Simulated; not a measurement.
## Single-point calculation of Mg₆₄Si₃₂O (part 1 of 2)

- system: Mg₆₄Si₃₂O (defect cell, 97 atoms in the cell)
- method: DFT, r2SCAN, PAW, plane waves

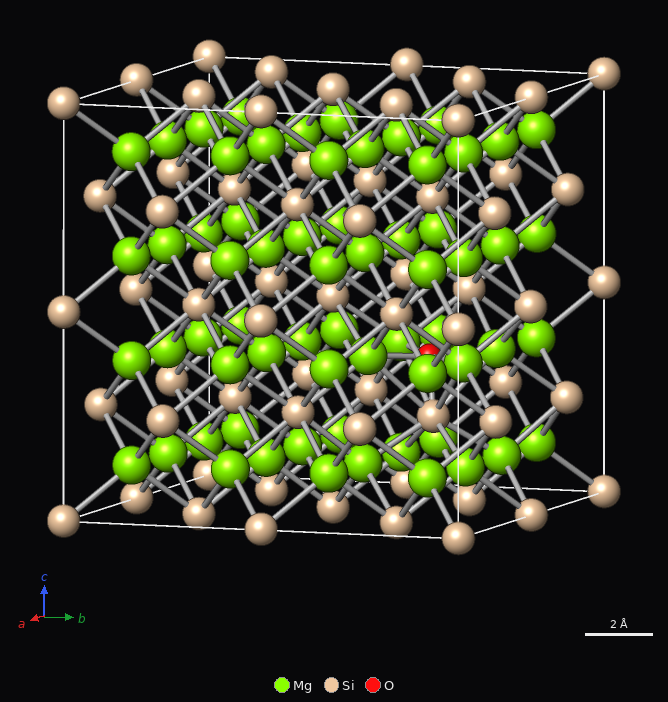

*The structure (ball-and-stick view of the cell of the calculation, seen slightly off an axis). An atom can appear more than once, as a periodic image.*

**Input file**
```yaml
crystal:
  lattice:
    - [12.649498, 0.000000, 0.000000]
    - [0.000000, 12.649498, 0.000000]
    - [0.000000, 0.000000, 12.649498]
  atoms:
    - { symbol: Mg, position: [0.375721, 0.125719, 0.127597] }
    - { symbol: Mg, position: [0.375120, 0.124504, 0.625528] }
    - { symbol: Mg, position: [0.374313, 0.624520, 0.121453] }
    - { symbol: Mg, position: [0.374376, 0.624529, 0.629659] }
    - { symbol: Mg, position: [0.876738, 0.126920, 0.126338] }
    - { symbol: Mg, position: [0.875473, 0.125593, 0.626715] }
    - { symbol: Mg, position: [0.875575, 0.625978, 0.127442] }
    - { symbol: Mg, position: [0.874407, 0.625281, 0.625387] }
    - { symbol: Mg, position: [0.126659, 0.376859, 0.126969] }
    - { symbol: Mg, position: [0.124954, 0.375030, 0.626463] }
    - { symbol: Mg, position: [0.125079, 0.875586, 0.126963] }
    - { symbol: Mg, position: [0.123854, 0.876004, 0.627281] }
    - { symbol: Mg, position: [0.625330, 0.375210, 0.126936] }
    - { symbol: Mg, position: [0.625798, 0.374011, 0.627335] }
    - { symbol: Mg, position: [0.632483, 0.882482, 0.125752] }
    - { symbol: Mg, position: [0.625119, 0.875207, 0.625751] }
    - { symbol: Mg, position: [0.125578, 0.125443, 0.376480] }
    - { symbol: Mg, position: [0.125780, 0.125682, 0.876844] }
    - { symbol: Mg, position: [0.124404, 0.626215, 0.377022] }
    - { symbol: Mg, position: [0.124223, 0.625729, 0.876205] }
    - { symbol: Mg, position: [0.626126, 0.125312, 0.376583] }
    - { symbol: Mg, position: [0.625709, 0.125527, 0.875859] }
    - { symbol: Mg, position: [0.617344, 0.629824, 0.380089] }
    - { symbol: Mg, position: [0.625144, 0.625301, 0.876289] }
    - { symbol: Mg, position: [0.126069, 0.124899, 0.127017] }
    - { symbol: Mg, position: [0.125041, 0.125437, 0.626405] }
    - { symbol: Mg, position: [0.125055, 0.626440, 0.126571] }
    - { symbol: Mg, position: [0.123497, 0.624166, 0.627190] }
    - { symbol: Mg, position: [0.626052, 0.127130, 0.126704] }
    - { symbol: Mg, position: [0.625665, 0.124231, 0.625378] }
    - { symbol: Mg, position: [0.628307, 0.621883, 0.123884] }
    - { symbol: Mg, position: [0.625107, 0.624746, 0.627225] }
    - { symbol: Mg, position: [0.376042, 0.374570, 0.377104] }
    - { symbol: Mg, position: [0.375593, 0.374295, 0.876275] }
    - { symbol: Mg, position: [0.379755, 0.867549, 0.380162] }
    - { symbol: Mg, position: [0.375180, 0.875178, 0.876399] }
    - { symbol: Mg, position: [0.875190, 0.375872, 0.376607] }
    - { symbol: Mg, position: [0.875555, 0.375947, 0.876801] }
    - { symbol: Mg, position: [0.875129, 0.876308, 0.376533] }
    - { symbol: Mg, position: [0.875545, 0.875721, 0.875751] }
    - { symbol: Mg, position: [0.376278, 0.375239, 0.126578] }
    - { symbol: Mg, position: [0.374094, 0.373590, 0.627269] }
    - { symbol: Mg, position: [0.371660, 0.878364, 0.124015] }
    - { symbol: Mg, position: [0.374630, 0.875169, 0.627280] }
    - { symbol: Mg, position: [0.874686, 0.376297, 0.126916] }
    - { symbol: Mg, position: [0.875262, 0.375177, 0.626466] }
    - { symbol: Mg, position: [0.877010, 0.876198, 0.126586] }
    - { symbol: Mg, position: [0.874189, 0.875768, 0.625272] }
    - { symbol: Mg, position: [0.375746, 0.123085, 0.376545] }
    - { symbol: Mg, position: [0.375546, 0.125071, 0.876348] }
    - { symbol: Mg, position: [0.373815, 0.623875, 0.385566] }
    - { symbol: Mg, position: [0.374674, 0.624776, 0.876007] }
    - { symbol: Mg, position: [0.876851, 0.127074, 0.376657] }
    - { symbol: Mg, position: [0.875184, 0.125262, 0.876319] }
    - { symbol: Mg, position: [0.872952, 0.625959, 0.376517] }
    - { symbol: Mg, position: [0.875087, 0.625778, 0.876205] }
    - { symbol: Mg, position: [0.125876, 0.376061, 0.376675] }
    - { symbol: Mg, position: [0.124889, 0.375020, 0.877437] }
    - { symbol: Mg, position: [0.125669, 0.875096, 0.377412] }
    - { symbol: Mg, position: [0.124443, 0.875091, 0.875530] }
    - { symbol: Mg, position: [0.624864, 0.375835, 0.377518] }
    - { symbol: Mg, position: [0.624956, 0.374502, 0.875586] }
    - { symbol: Mg, position: [0.623355, 0.873574, 0.373251] }
    - { symbol: Mg, position: [0.624992, 0.875021, 0.875928] }
    - { symbol: Si, position: [0.000858, 0.000646, 0.001056] }
    - { symbol: Si, position: [0.000258, 0.000826, 0.501411] }
    - { symbol: Si, position: [0.000189, 0.500824, 0.002151] }
    - { symbol: Si, position: [0.999794, 0.500190, 0.500950] }
    - { symbol: Si, position: [0.501106, 0.000949, 0.000885] }
    - { symbol: Si, position: [0.500753, 0.999111, 0.499906] }
    - { symbol: Si, position: [0.500543, 0.498406, 0.999144] }
    - { symbol: Si, position: [0.499870, 0.497764, 0.504686] }
    - { symbol: Si, position: [0.250724, 0.250298, 0.002148] }
    - { symbol: Si, position: [0.250108, 0.249909, 0.500921] }
    - { symbol: Si, position: [0.248266, 0.750678, 0.999154] }
    - { symbol: Si, position: [0.247665, 0.750048, 0.504468] }
    - { symbol: Si, position: [0.750545, 0.250971, 0.001037] }
    - { symbol: Si, position: [0.750666, 0.250439, 0.501421] }
    - { symbol: Si, position: [0.751089, 0.751189, 0.000597] }
    - { symbol: Si, position: [0.749005, 0.750918, 0.499729] }
    - { symbol: Si, position: [0.250883, 0.998080, 0.254160] }
    - { symbol: Si, position: [0.250065, 0.000571, 0.751606] }
    - { symbol: Si, position: [0.253350, 0.503576, 0.252825] }
    - { symbol: Si, position: [0.249139, 0.499297, 0.752365] }
    - { symbol: Si, position: [0.753374, 0.003631, 0.252315] }
    - { symbol: Si, position: [0.750136, 0.000251, 0.751220] }
    - { symbol: Si, position: [0.747826, 0.501113, 0.254123] }
    - { symbol: Si, position: [0.750421, 0.500248, 0.751572] }
    - { symbol: Si, position: [0.001797, 0.252275, 0.251167] }
    - { symbol: Si, position: [0.000352, 0.250506, 0.751887] }
    - { symbol: Si, position: [0.999968, 0.750651, 0.252373] }
    - { symbol: Si, position: [0.998742, 0.750431, 0.750299] }
    - { symbol: Si, position: [0.500493, 0.250129, 0.252372] }
    - { symbol: Si, position: [0.500309, 0.248600, 0.750559] }
    - { symbol: Si, position: [0.503944, 0.753990, 0.227869] }
    - { symbol: Si, position: [0.500221, 0.750362, 0.751653] }
    - { symbol: O, position: [0.487557, 0.737728, 0.367958] }
  symmetry: { detect: false }
kpoints:
  mp_grid: { grid: [1, 1, 1], shift: [0.25, 0.25, 0.25] }
hamiltonian:
  xc: r2scan
scf:
  occupations: { method: fermi_dirac, width: 0.01 }
output:
  forces: true
  eigenvalues: true
  populations: true
  eigenstates: { kpoints: [[0.25, 0.25, 0.25]], e_range: [-6.0, 6.0], localisation: true }
  write_density: true
  write_potential: true
  elf: true
  volumetric_format: npy
```

Hardware: 1 × NVIDIA H100 80GB HBM3, 4 threads of AMD EPYC, 65 GiB of memory available, shared host.

Launch command:
```bash
dft run in.yaml --threads 4 --pin off --max-ram 61750MiB --runs-dir r --events-out ev --progress --plain --backend cuda --devices 0, --max-vram 37GiB
```

**What the program printed**
```
Pseudopotentials: kind: paw
Functional definition: r2SCAN
  parameter k0 = 0.174
  parameter k1 = 0.065
  parameter a1 = 4.9479
  exchange = r2scan_x(k0 = k0, k1 = k1, a1 = a1)
  correlation = r2scan_c
Crystal: 97 atoms, lattice volume = 2024.044 Å³
Basis set: ecut = 500 eV, 51435 PW (Γ), exchange–correlation on 384×384×384 points (64 copies of the dense FFT grid, shifted against one another)
Bands: 484, of which v1, the nominal top of the filled ones, is band 387 counted from 1 (386 counted from 0)
Symmetry: 1 space group operations
k-points: 1
Non-local potential: Mg, projectors of the file, l = 0: 3, l = 1: 2, l = 2: 1
Non-local potential: Si, projectors of the file, l = 0: 2, l = 1: 2, l = 2: 2
Non-local potential: O, projectors of the file, l = 0: 2, l = 1: 2, l = 2: 1
PAW form: soft (Blöchl's): semilocal exchange-correlation on the pseudo side does not see the compensation charge
PAW frozen core: Mg, regenerated for the run's functional (the file was generated under x = pbe(κ = 0.804, μ = 0.2195149727645171), c = pbe(β = 0.06672455060314922))
PAW frozen core: Si, regenerated for the run's functional (the file was generated under x = pbe(κ = 0.804, μ = 0.2195149727645171), c = pbe(β = 0.06672455060314922))
PAW frozen core: O, regenerated for the run's functional (the file was generated under x = pbe(κ = 0.804, μ = 0.2195149727645171), c = pbe(β = 0.06672455060314922))
PAW one-centre angular grid: Mg, 302 points (default); XC on 224 Gauss nodes
PAW one-centre angular grid: Si, 302 points (default); XC on 160 Gauss nodes
PAW one-centre angular grid: O, 302 points (default); XC on 160 Gauss nodes
Initial density: superposition of atomic densities (neutral atoms: chi_scale 0, normalization atom), corrected by the library's trained network
Initial wavefunctions: pseudopotential atomic-orbital guess
Functional: x = r2scan, c = r2scan; τ floored in thin density (d = 2e-4 eV/Å³)
SCF iter   1: F=—  HF=-144328.037764 eV  |F-HF|=—  |Δ(HF+E_count)|=         —  Δρ=7.09e-3  dr2=8.49e-1  dr2_τ=2.36e-1  ethr=1.77e-3  ⟨swp⟩=6.0  Hψ=1836  notcnv=0  defer=52
preconditioner: auto → Resta (q_TF=auto, 2.324 Å⁻¹)  ε∞=4.7  [insulator: Δε(μ)=0.703 eV  Ē_g=6.960 eV  σ=0.010 eV  W_gap=1.00  n_scr=436 (ndim 8)  ℏωp=13.3 eV  f_vac=0.010  D(μ)=0.00/eV (n_scr^D=0)  ε∞_Penn≈4.7]
SCF iter   2: F=—  HF=-144328.832947 eV  |F-HF|=—  |Δ(HF+E_count)|=   7.95e-1  Δρ=2.82e-3  dr2=1.40e-1  dr2_τ=2.28e-3  ethr=1.10e-4  ⟨swp⟩=3.0  Hψ=885  notcnv=0  defer=93
SCF iter   3: F=—  HF=-144328.820716 eV  |F-HF|=—  |Δ(HF+E_count)|=   1.22e-2  Δρ=8.70e-4  dr2=1.86e-2  dr2_τ=3.26e-4  ethr=1.80e-5  ⟨swp⟩=3.0  Hψ=782  notcnv=0  defer=93
SCF iter   4: F=—  HF=-144328.827830 eV  |F-HF|=—  |Δ(HF+E_count)|=   7.11e-3  Δρ=5.12e-4  dr2=5.45e-3  dr2_τ=5.79e-4  ethr=2.41e-6  ⟨swp⟩=3.0  Hψ=527  notcnv=0  defer=93
SCF iter   5: F=—  HF=-144328.829035 eV  |F-HF|=—  |Δ(HF+E_count)|=   1.21e-3  Δρ=1.33e-4  dr2=5.42e-4  dr2_τ=3.47e-5  ethr=7.04e-7  ⟨swp⟩=3.0  Hψ=529  notcnv=0  defer=93
SCF iter   6: F=—  HF=-144328.823994 eV  |F-HF|=—  |Δ(HF+E_count)|=   5.04e-3  Δρ=3.25e-5  dr2=4.01e-5  dr2_τ=5.07e-7  ethr=7.00e-8  ⟨swp⟩=2.0  Hψ=688  notcnv=0  defer=93
SCF iter   7: F=—  HF=-144328.828200 eV  |F-HF|=—  |Δ(HF+E_count)|=   4.21e-3  Δρ=9.10e-6  dr2=4.47e-6  dr2_τ=5.69e-8  ethr=5.18e-9  ⟨swp⟩=2.0  Hψ=522  notcnv=0  defer=93
SCF iter   8: F=—  HF=-144328.828201 eV  |F-HF|=—  |Δ(HF+E_count)|=   5.38e-7  Δρ=3.62e-6  dr2=5.12e-7  dr2_τ=2.58e-9  ethr=5.77e-10  ⟨swp⟩=2.0  Hψ=522  notcnv=0  defer=93
SCF iter   9: F=-144328.828201 eV  HF=-144328.828201 eV  |F-HF|=2.91e-9  |Δ(HF+E_count)|=   6.55e-8  Δρ=8.00e-7  dr2=2.08e-8  dr2_τ=1.91e-10  ethr=1.29e-11  ⟨swp⟩=24.0  Hψ=5679  notcnv=0
SCF 1 converged in 9 iterations: F = -144328.828201 eV  dr2 = 2.08e-8
  greatest PAW one-centre occupation: 1.000 electrons in one spin orbital (limit 2), on the Mg atom at site 50 (counted from 0), in its partial waves of l = 0
NSCF: frozen V_eff on 1 k-points
SCF converged after 9 iterations
Free energy (F): -144328.828201 eV
Harris-Foulkes:  -144328.828201 eV  (|F-HF|=2.91e-9)
Internal energy: -144328.828201 eV  (E = F + TS)
E sigma→0 (E₀):  -144328.828201 eV
Fermi energy:    6.215424 eV
--- Per-component energies (eV) ---
  E_band       = -23394.859524
  E_kinetic    = 6270.906979
  E_local      = -109157.324165  (includes V_loc(G=0)·N_el)
  E_nonlocal   = 6979.713837
  E_hartree    = 39681.993022
  E_xc         = -3448.218383
  E_vxc        = -4194.292270  (∫ρ·V_xc dr)
  E_paw        = -35743.264235  (= ΣΔE_a)
  E_vpaw       = -2884.577722  (= ΣTr[D̂ρ^β])
  E_aug_tail   = 0.001087  (compensation charges beyond the density's cutoff)
  E_vtau       = 226.724656  (kinetic-family band-sum trace: ∫τ·v_τ [+ j·A + Jᵃ·Aᵃ] dr)
  E_ewald      = -48908.481224
  E_core_change = -4.155118  (= ΣΔE_core)
  E_smearing   = -0.000000  (= −TS)
  E_closure    = 0.000000  (closes the sum)
  Σ components = -144328.828201   (vs F -144328.828201, Δ=0.00e0)
```

The r2SCAN single point behind this (97 atoms in its input) needed 13 s of wall time on one NVIDIA H100 GPU, with 4 threads of AMD EPYC 7R13. The machine was shared with other jobs. The program was a development build.
